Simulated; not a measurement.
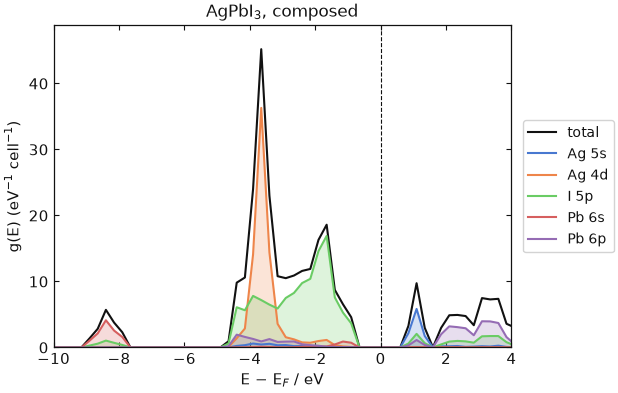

Density of states. Energies are counted from the Fermi level. The partial curves are projected on Löwdin-orthogonalised atomic shells.

Structure: AgPbI₃, space group P1, 10 atoms in the cell.

Computed with an electronic-structure code: DFT with a composed functional (PBE-form (κ = 0.932, μ = 0.1619) exchange, PBE-form (β = 0.0332) correlation), PAW plane waves, no spin polarisation, 4×3×2 k mesh, 420 eV cutoff, Fermi-Dirac smearing of 0.1 eV.

**Where is the centre of the Ag 4d band?**

Over the range shown, the centre of the Ag 4d weight lies 3.5 eV below the Fermi level, and the shell is essentially full.

**Where is the tallest peak in the window, and which states make it?**

The tallest peak in the window is at −3.7 eV; by projected weight it is Ag 4d (80 %) and I 5p (15 %).

The structure was built from a prototype or by substitution, so it need not be a known phase. The atoms aren't at rest in this cell (largest force 1.4 eV/Å), so the relaxed material can differ. Spin-orbit coupling is left out, which matters for Pb and I.

Time and hardware: the run behind this (10 atoms in its input) took 2.5 min on one thread (processor not recorded). The program was a development build.
